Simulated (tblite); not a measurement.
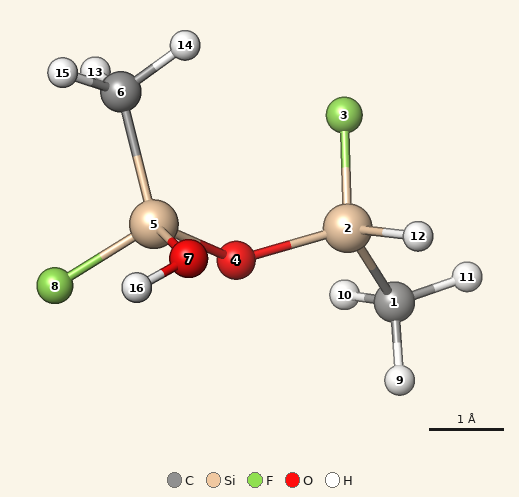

Fig. 1: The starting structure (ball-and-stick view, seen at a tilt; atoms are numbered from 1 in the order of the input). Bond lengths as drawn: C–H 1.09 to 1.10 Å, C–Si 1.85 Å, F–Si 1.59 to 1.60 Å, H–O 0.97 Å, H–Si 1.50 Å and O–Si 1.65 Å.

Geometry relaxation of C2H8F2O2Si2

- system: C2H8F2O2Si2, SMILES C[Si@@H](F)O[Si@](C)(O)F
- method: GFN2-xTB geometry optimisation, gas phase (tblite 0.8.0)

The input
```
{"job": {"xc": "GFN2-xTB", "basis": "xTB", "kind": "relax"}, "charge": 0, "multiplicity": 1}
C      3.045100     0.553900    -0.275800
Si     1.372900     0.398000     0.507800
F      0.807100     1.864900     0.770400
O      0.282700    -0.412600    -0.420100
Si    -1.311100    -0.834100    -0.353500
C     -2.462900     0.584400    -0.070900
O     -1.523800    -2.066800     0.717900
F     -1.683300    -1.457700    -1.782700
H      3.489400    -0.427500    -0.459500
H      2.962500     1.077000    -1.230100
H      3.721300     1.119900     0.359900
H      1.505100    -0.282700     1.833400
H     -2.329700     1.365300    -0.815300
H     -2.282600     1.039300     0.909500
H     -3.505400     0.268800    -0.103800
H     -2.094800    -2.781100     0.401400
```

The first line tells a small driver script what to run in tblite; the rest is the geometry in Å.

Hardware: 1 CPU thread, shared host.

Run as:
```bash
OMP_NUM_THREADS=1 python <driver script> task.json out
```

What the program printed
```
step      E/eV     max force
  0    -807.93860    1.626
  1    -808.01391    0.515
  2    -808.02930    0.311
  3    -808.04338    0.360
  4    -808.05912    0.477
  5    -808.07387    0.383
  6    -808.08256    0.196
  7    -808.08798    0.158
  8    -808.09207    0.184
  9    -808.09545    0.150
 10    -808.09852    0.157
 11    -808.10148    0.125
 12    -808.10404    0.136
 13    -808.10593    0.102
 14    -808.10718    0.094
 15    -808.10835    0.099
 16    -808.11000    0.170
 17    -808.11201    0.193
 18    -808.11376    0.140
 19    -808.11509    0.081
 20    -808.11649    0.103
 21    -808.11822    0.138
 22    -808.11995    0.135
 23    -808.12111    0.071
 24    -808.12174    0.057
 25    -808.12235    0.069
 26    -808.12335    0.090
 27    -808.12461    0.096
 28    -808.12553    0.059
 29    -808.12598    0.046
 30    -808.12627    0.050
 31    -808.12662    0.054
 32    -808.12713    0.056
 33    -808.12761    0.050
 34    -808.12794    0.038
 35    -808.12794    0.038
 36    -808.12806    0.030
 37    -808.12852    0.036
 38    -808.12861    0.028
 39    -808.12887    0.032
 40    -808.12904    0.036
 41    -808.12926    0.045
 42    -808.12956    0.047
 43    -808.12998    0.049
 44    -808.13036    0.038
 45    -808.13062    0.038
 46    -808.13085    0.040
 47    -808.13116    0.040
 48    -808.13156    0.046
 49    -808.13190    0.035
 50    -808.13213    0.043
 51    -808.13234    0.044
 52    -808.13263    0.044
 53    -808.13296    0.044
 54    -808.13321    0.035
 55    -808.13339    0.037
 56    -808.13355    0.034
 57    -808.13380    0.041
 58    -808.13408    0.041
 59    -808.13428    0.031
 60    -808.13438    0.024
 61    -808.13448    0.027
 62    -808.13462    0.034
 63    -808.13480    0.041
 64    -808.13499    0.038
 65    -808.13515    0.028
 66    -808.13529    0.036
 67    -808.13545    0.035
 68    -808.13560    0.034
 69    -808.13573    0.024
 70    -808.13586    0.031
 71    -808.13599    0.040
 72    -808.13612    0.034
 73    -808.13625    0.026
 74    -808.13636    0.023
 75    -808.13647    0.022
 76    -808.13658    0.027
 77    -808.13665    0.020
 78    -808.13670    0.018
 79    -808.13676    0.018
 80    -808.13684    0.020
 81    -808.13693    0.022
 82    -808.13699    0.015
 83    -808.13702    0.015
 84    -808.13706    0.016
 85    -808.13710    0.016
 86    -808.13715    0.016
 87    -808.13717    0.013
 88    -808.13719    0.011
 89    -808.13720    0.011
 90    -808.13722    0.014
 91    -808.13725    0.015
 92    -808.13728    0.015
 93    -808.13730    0.013
 94    -808.13733    0.017
 95    -808.13736    0.018
 96    -808.13740    0.015
 97    -808.13743    0.012
 98    -808.13745    0.011
 99    -808.13747    0.013
100    -808.13751    0.016
101    -808.13759    0.023
102    -808.13770    0.028
103    -808.13780    0.022
104    -808.13787    0.013
105    -808.13789    0.012
106    -808.13793    0.012
107    -808.13798    0.015
108    -808.13803    0.018
109    -808.13807    0.023
110    -808.13811    0.016
111    -808.13814    0.013
112    -808.13818    0.011
113    -808.13821    0.012
114    -808.13823    0.009
115    -808.13824    0.008
116    -808.13824    0.006
117    -808.13825    0.006
118    -808.13826    0.007
119    -808.13827    0.008
120    -808.13828    0.010
121    -808.13829    0.007
122    -808.13829    0.007
123    -808.13831    0.009
124    -808.13833    0.013
125    -808.13835    0.013
126    -808.13836    0.009
127    -808.13837    0.008
128    -808.13838    0.008
129    -808.13840    0.011
130    -808.13842    0.013
131    -808.13844    0.012
132    -808.13847    0.011
133    -808.13850    0.013
134    -808.13854    0.018
135    -808.13860    0.021
136    -808.13868    0.024
137    -808.13878    0.025
138    -808.13888    0.021
139    -808.13901    0.030
140    -808.13902    0.049
141    -808.13921    0.029
142    -808.13928    0.033
143    -808.13940    0.011
144    -808.13949    0.013
145    -808.13956    0.019
146    -808.13959    0.011
147    -808.13962    0.008
148    -808.13963    0.015
149    -808.13965    0.008
150    -808.13966    0.009
151    -808.13968    0.006
152    -808.13968    0.006
153    -808.13969    0.005
154    -808.13970    0.007
155    -808.13971    0.008
156    -808.13972    0.009
157    -808.13973    0.009
158    -808.13974    0.009
159    -808.13974    0.007
160    -808.13975    0.006
161    -808.13975    0.005
162    -808.13975    0.005
163    -808.13976    0.004
```

Trajectory as extended XYZ (Å, eV, eV/Å), 12 frames, from step=0 to step=163
```
16
Properties=species:S:1:pos:R:3:forces:R:3 step=0 energy=-807.93860
C     3.0451    0.5539   -0.2758    0.4320  -0.0980  -0.6580
Si    1.3729    0.3980    0.5078   -0.5220  -1.3590   0.7240
F     0.8071    1.8649    0.7704   -0.3150   0.3920   0.0680
O     0.2827   -0.4126   -0.4201   -0.4230   0.2140   0.4870
Si   -1.3111   -0.8341   -0.3535    1.0010  -0.7390   0.5360
C    -2.4629    0.5844   -0.0709   -0.3780   0.7610   0.4420
O    -1.5238   -2.0668    0.7179   -0.1560   0.1720  -0.7780
F    -1.6833   -1.4577   -1.7827    0.1810  -0.1440  -0.3480
H     3.4894   -0.4275   -0.4595   -0.0240   0.2800  -0.0180
H     2.9625    1.0770   -1.2301    0.2010  -0.0840   0.0410
H     3.7213    1.1199    0.3599   -0.0770  -0.0590  -0.0500
H     1.5051   -0.2827    1.8334   -0.2780   0.3680  -0.5350
H    -2.3297    1.3653   -0.8153   -0.0230  -0.0230   0.0330
H    -2.2826    1.0393    0.9095   -0.1140  -0.0680  -0.2590
H    -3.5054    0.2688   -0.1038    0.1220   0.0490   0.0100
H    -2.0948   -2.7811    0.4014    0.3740   0.3370   0.3060
16
Properties=species:S:1:pos:R:3:forces:R:3 step=14 energy=-808.10718
C     3.0253    0.5247   -0.3196    0.0330   0.0050  -0.0370
Si    1.3649    0.3451    0.5559    0.0160   0.0040   0.0220
F     0.7678    1.8244    0.8041   -0.0020   0.0530   0.0150
O     0.2585   -0.4042   -0.3524   -0.0230   0.0190   0.0190
Si   -1.3009   -0.8335   -0.3596   -0.0220   0.0000  -0.0220
C    -2.4777    0.6098   -0.0627    0.0080   0.0320   0.0170
O    -1.4720   -2.0706    0.6708    0.0080   0.0240  -0.0020
F    -1.5074   -1.4310   -1.8421   -0.0040  -0.0040  -0.0540
H     3.5080   -0.4261   -0.5190   -0.0510  -0.0420   0.0340
H     2.9519    1.0525   -1.2663   -0.0920   0.0140  -0.0150
H     3.6894    1.1009    0.3192    0.0140  -0.0130  -0.0140
H     1.4025   -0.2531    1.8754    0.0140  -0.0270   0.0620
H    -2.3405    1.3918   -0.8031    0.0230  -0.0330  -0.0440
H    -2.2966    1.0643    0.9065    0.0160  -0.0250   0.0360
H    -3.5221    0.3112   -0.0940    0.0440  -0.0480  -0.0160
H    -2.0586   -2.7973    0.4757    0.0170   0.0400  -0.0020
16
Properties=species:S:1:pos:R:3:forces:R:3 step=29 energy=-808.12598
C     2.9733    0.5035   -0.3336   -0.0090  -0.0030   0.0120
Si    1.3667    0.3746    0.6410   -0.0040   0.0020  -0.0040
F     0.7871    1.8605    0.8996    0.0100  -0.0060   0.0210
O     0.2771   -0.3568   -0.2999   -0.0110   0.0020   0.0030
Si   -1.2638   -0.8222   -0.3821   -0.0130  -0.0120  -0.0040
C    -2.4576    0.6019   -0.0857   -0.0240  -0.0100   0.0090
O    -1.4150   -2.0703    0.6357    0.0030  -0.0030   0.0110
F    -1.4224   -1.3986   -1.8785    0.0130   0.0010  -0.0220
H     3.3980   -0.4731   -0.5421    0.0090   0.0090   0.0030
H     2.8107    1.0029   -1.2860    0.0190   0.0040   0.0090
H     3.7066    1.0758    0.2258    0.0250  -0.0030  -0.0310
H     1.3942   -0.2378    1.9563    0.0270   0.0160  -0.0010
H    -2.3369    1.3908   -0.8216    0.0380  -0.0260  -0.0030
H    -2.2773    1.0395    0.8916   -0.0320   0.0270  -0.0010
H    -3.4930    0.2791   -0.1224   -0.0320  -0.0070   0.0130
H    -2.0552   -2.7610    0.4904   -0.0190   0.0100  -0.0140
16
Properties=species:S:1:pos:R:3:forces:R:3 step=44 energy=-808.13036
C     2.9763    0.5025   -0.3405    0.0140   0.0060  -0.0080
Si    1.3794    0.3823    0.6540    0.0170  -0.0010  -0.0170
F     0.8061    1.8688    0.9226    0.0230  -0.0150   0.0240
O     0.2642   -0.3425   -0.2608    0.0100  -0.0190   0.0150
Si   -1.2695   -0.8241   -0.3697    0.0050   0.0310  -0.0130
C    -2.4774    0.5924   -0.0898    0.0040  -0.0140   0.0010
O    -1.4242   -2.0855    0.6306   -0.0140  -0.0200  -0.0180
F    -1.3931   -1.3702   -1.8817   -0.0010  -0.0220   0.0120
H     3.3987   -0.4745   -0.5507   -0.0140  -0.0230   0.0070
H     2.8142    0.9996   -1.2933   -0.0230   0.0110  -0.0140
H     3.7220    1.0721    0.2047    0.0130   0.0140   0.0140
H     1.4438   -0.2368    1.9652    0.0030   0.0220   0.0020
H    -2.3382    1.3690   -0.8365   -0.0220  -0.0150   0.0220
H    -2.3109    1.0447    0.8838   -0.0310   0.0080  -0.0200
H    -3.5130    0.2678   -0.1368    0.0120   0.0150  -0.0020
H    -2.0863   -2.7567    0.4877    0.0040   0.0220  -0.0040
16
Properties=species:S:1:pos:R:3:forces:R:3 step=59 energy=-808.13428
C     2.9907    0.5022   -0.3575    0.0000   0.0020   0.0020
Si    1.4181    0.3813    0.6769   -0.0040   0.0040   0.0070
F     0.8654    1.8712    0.9643    0.0030   0.0150   0.0070
O     0.2611   -0.3400   -0.1868    0.0100  -0.0070  -0.0080
Si   -1.2685   -0.8151   -0.3509    0.0040  -0.0080  -0.0020
C    -2.5087    0.5798   -0.1037   -0.0100   0.0110   0.0040
O    -1.4511   -2.0976    0.6183    0.0020   0.0220  -0.0030
F    -1.3576   -1.3498   -1.8703    0.0220   0.0040  -0.0040
H     3.4105   -0.4749   -0.5749   -0.0160   0.0010  -0.0010
H     2.8096    1.0019   -1.3063   -0.0200  -0.0090   0.0050
H     3.7449    1.0735    0.1761    0.0050  -0.0040  -0.0090
H     1.5240   -0.2242    1.9916   -0.0010  -0.0100  -0.0020
H    -2.3806    1.3557   -0.8512    0.0160  -0.0010  -0.0260
H    -2.3839    1.0481    0.8671    0.0060  -0.0050   0.0280
H    -3.5333    0.2271   -0.1721   -0.0170  -0.0100  -0.0030
H    -2.1481   -2.7302    0.4678    0.0000  -0.0040   0.0050
16
Properties=species:S:1:pos:R:3:forces:R:3 step=74 energy=-808.13636
C     2.9790    0.4978   -0.3696   -0.0160  -0.0040   0.0110
Si    1.4358    0.3880    0.7101   -0.0050   0.0000  -0.0010
F     0.9005    1.8815    1.0125    0.0010  -0.0070   0.0120
O     0.2654   -0.3229   -0.1440   -0.0080   0.0080   0.0180
Si   -1.2560   -0.8051   -0.3457    0.0070  -0.0020  -0.0030
C    -2.5201    0.5725   -0.1180    0.0050  -0.0050  -0.0010
O    -1.4586   -2.0888    0.6180    0.0060   0.0080  -0.0160
F    -1.2894   -1.3321   -1.8704   -0.0100  -0.0010   0.0080
H     3.3773   -0.4868   -0.5952    0.0070   0.0200  -0.0080
H     2.7620    0.9915   -1.3146    0.0040  -0.0140   0.0130
H     3.7583    1.0663    0.1299   -0.0070  -0.0160  -0.0110
H     1.5530   -0.2346    2.0166    0.0050   0.0130  -0.0180
H    -2.3926    1.3522   -0.8622    0.0060  -0.0080  -0.0060
H    -2.4177    1.0375    0.8578   -0.0030  -0.0040  -0.0010
H    -3.5371    0.2001   -0.2032   -0.0010   0.0130  -0.0040
H    -2.1671   -2.7083    0.4665    0.0090  -0.0030   0.0060
16
Properties=species:S:1:pos:R:3:forces:R:3 step=88 energy=-808.13719
C     2.9676    0.4931   -0.3777    0.0000   0.0000  -0.0020
Si    1.4448    0.3924    0.7305    0.0000   0.0020  -0.0010
F     0.9245    1.8860    1.0558    0.0000   0.0020   0.0000
O     0.2554   -0.3027   -0.1082    0.0000  -0.0020   0.0030
Si   -1.2548   -0.8021   -0.3413   -0.0010   0.0010   0.0030
C    -2.5287    0.5687   -0.1309    0.0040   0.0040  -0.0010
O    -1.4509   -2.0934    0.6119   -0.0010  -0.0010   0.0050
F    -1.2639   -1.3208   -1.8689   -0.0020  -0.0020   0.0020
H     3.3577   -0.4925   -0.6114    0.0000  -0.0020  -0.0020
H     2.7341    0.9847   -1.3192    0.0000   0.0030  -0.0010
H     3.7609    1.0574    0.1031   -0.0010   0.0010   0.0010
H     1.5857   -0.2351    2.0311   -0.0030  -0.0070  -0.0040
H    -2.3877    1.3479   -0.8731    0.0000   0.0010  -0.0040
H    -2.4402    1.0333    0.8464   -0.0110   0.0010   0.0010
H    -3.5451    0.1989   -0.2330    0.0080   0.0010  -0.0010
H    -2.1670   -2.7069    0.4734    0.0040  -0.0020  -0.0030
16
Properties=species:S:1:pos:R:3:forces:R:3 step=103 energy=-808.13780
C     2.9619    0.4948   -0.3856   -0.0020  -0.0010  -0.0030
Si    1.4515    0.3883    0.7397   -0.0020   0.0020  -0.0090
F     0.9407    1.8801    1.0878    0.0040  -0.0020  -0.0010
O     0.2505   -0.2917   -0.0947   -0.0040   0.0040   0.0030
Si   -1.2582   -0.7977   -0.3225    0.0010   0.0120  -0.0090
C    -2.5339    0.5766   -0.1422    0.0010  -0.0060  -0.0010
O    -1.4574   -2.0804    0.6423   -0.0200  -0.0020  -0.0080
F    -1.2627   -1.3342   -1.8447   -0.0020  -0.0080   0.0040
H     3.3460   -0.4894   -0.6343    0.0000  -0.0070   0.0060
H     2.7180    0.9946   -1.3204   -0.0010   0.0100   0.0040
H     3.7635    1.0522    0.0897   -0.0050   0.0020   0.0010
H     1.5971   -0.2588    2.0297    0.0090  -0.0030   0.0030
H    -2.3670    1.3563   -0.8792    0.0010   0.0010   0.0160
H    -2.4778    1.0381    0.8394   -0.0010  -0.0050  -0.0180
H    -3.5473    0.2094   -0.2794    0.0130  -0.0010   0.0040
H    -2.1325   -2.7292    0.4628    0.0100   0.0060   0.0090
16
Properties=species:S:1:pos:R:3:forces:R:3 step=118 energy=-808.13826
C     2.9524    0.4963   -0.3988    0.0010   0.0010   0.0000
Si    1.4652    0.3829    0.7560   -0.0010   0.0000  -0.0010
F     0.9786    1.8737    1.1388   -0.0010   0.0010   0.0030
O     0.2382   -0.2696   -0.0612   -0.0020   0.0000  -0.0020
Si   -1.2628   -0.7897   -0.3054    0.0010   0.0000   0.0000
C    -2.5453    0.5818   -0.1640    0.0040  -0.0030  -0.0020
O    -1.4826   -2.0558    0.6767    0.0050   0.0040   0.0010
F    -1.2409   -1.3575   -1.8165    0.0000  -0.0020   0.0010
H     3.3270   -0.4865   -0.6671   -0.0010  -0.0010  -0.0030
H     2.6920    1.0110   -1.3208    0.0020   0.0020  -0.0020
H     3.7655    1.0439    0.0680    0.0020   0.0020   0.0020
H     1.6387   -0.2892    2.0298   -0.0020  -0.0020   0.0010
H    -2.3517    1.3722   -0.8823    0.0030   0.0000   0.0000
H    -2.5310    1.0306    0.8243    0.0000   0.0000   0.0040
H    -3.5503    0.2124   -0.3461   -0.0040  -0.0010  -0.0020
H    -2.1005   -2.7475    0.4571   -0.0070   0.0000   0.0010
16
Properties=species:S:1:pos:R:3:forces:R:3 step=133 energy=-808.13850
C     2.9537    0.5035   -0.3995    0.0010  -0.0010  -0.0020
Si    1.4619    0.3801    0.7488    0.0070  -0.0040   0.0080
F     0.9738    1.8665    1.1479    0.0000  -0.0080  -0.0070
O     0.2370   -0.2667   -0.0768    0.0100  -0.0030   0.0080
Si   -1.2639   -0.7943   -0.3057    0.0080  -0.0050  -0.0050
C    -2.5419    0.5811   -0.1671   -0.0050   0.0000   0.0020
O    -1.4784   -2.0547    0.6852   -0.0020   0.0070   0.0010
F    -1.2461   -1.3769   -1.8110   -0.0070   0.0040  -0.0070
H     3.3258   -0.4775   -0.6784   -0.0040   0.0000  -0.0020
H     2.7001    1.0303   -1.3166    0.0000   0.0030   0.0020
H     3.7677    1.0415    0.0774   -0.0070   0.0020   0.0010
H     1.6342   -0.3045    2.0163   -0.0020   0.0000  -0.0010
H    -2.3350    1.3772   -0.8753   -0.0020  -0.0030  -0.0040
H    -2.5365    1.0212    0.8254   -0.0010  -0.0040   0.0010
H    -3.5467    0.2186   -0.3639   -0.0020   0.0030  -0.0030
H    -2.1132   -2.7364    0.4820    0.0060   0.0090   0.0050
16
Properties=species:S:1:pos:R:3:forces:R:3 step=148 energy=-808.13963
C     2.9469    0.5336   -0.4173   -0.0020  -0.0010   0.0060
Si    1.4793    0.3409    0.7522   -0.0030   0.0030   0.0010
F     0.9985    1.8060    1.2305   -0.0050  -0.0020   0.0040
O     0.2405   -0.2612   -0.0871    0.0040   0.0010  -0.0030
Si   -1.2597   -0.7978   -0.2944    0.0050   0.0060   0.0000
C    -2.5450    0.5762   -0.2120    0.0050  -0.0030  -0.0020
O    -1.4655   -2.0133    0.7523    0.0070   0.0060   0.0040
F    -1.2434   -1.4381   -1.7757   -0.0050   0.0000  -0.0010
H     3.2974   -0.4257   -0.7845   -0.0020  -0.0040  -0.0030
H     2.6802    1.1385   -1.2808    0.0030   0.0000  -0.0010
H     3.7785    1.0200    0.0835    0.0030   0.0030  -0.0020
H     1.6710   -0.4068    1.9801    0.0060  -0.0010   0.0000
H    -2.2683    1.4073   -0.8527   -0.0030   0.0010  -0.0020
H    -2.6418    0.9626    0.7980   -0.0010   0.0000  -0.0040
H    -3.5235    0.2282   -0.5305   -0.0020   0.0010   0.0030
H    -2.1527   -2.6614    0.6271   -0.0100  -0.0110  -0.0010
16
Properties=species:S:1:pos:R:3:forces:R:3 step=163 energy=-808.13976
C     2.9447    0.5395   -0.4198   -0.0010   0.0010   0.0000
Si    1.4815    0.3353    0.7535    0.0010   0.0000  -0.0030
F     0.9952    1.7912    1.2530    0.0010   0.0010   0.0010
O     0.2426   -0.2599   -0.0910   -0.0010  -0.0010   0.0010
Si   -1.2587   -0.7969   -0.2907    0.0010   0.0030   0.0000
C    -2.5447    0.5771   -0.2212    0.0020  -0.0010  -0.0020
O    -1.4652   -2.0025    0.7674    0.0030   0.0010   0.0010
F    -1.2467   -1.4504   -1.7664    0.0000  -0.0010   0.0000
H     3.2876   -0.4173   -0.8008    0.0020   0.0010  -0.0010
H     2.6774    1.1560   -1.2750   -0.0020   0.0010   0.0000
H     3.7817    1.0156    0.0820   -0.0020  -0.0010   0.0010
H     1.6840   -0.4263    1.9711    0.0000  -0.0030   0.0020
H    -2.2589    1.4120   -0.8530    0.0000   0.0000  -0.0010
H    -2.6588    0.9578    0.7891    0.0020   0.0030  -0.0010
H    -3.5176    0.2303   -0.5575   -0.0030  -0.0010   0.0020
H    -2.1518   -2.6526    0.6479   -0.0020  -0.0020   0.0000
```

Key numbers

- outcome: converged
- total energy: −808.1398 eV
- wall time: 0.9 s
- peak memory: 0.21 GiB

Hardware: one thread of Arm Neoverse V2. The machine was shared with other jobs.
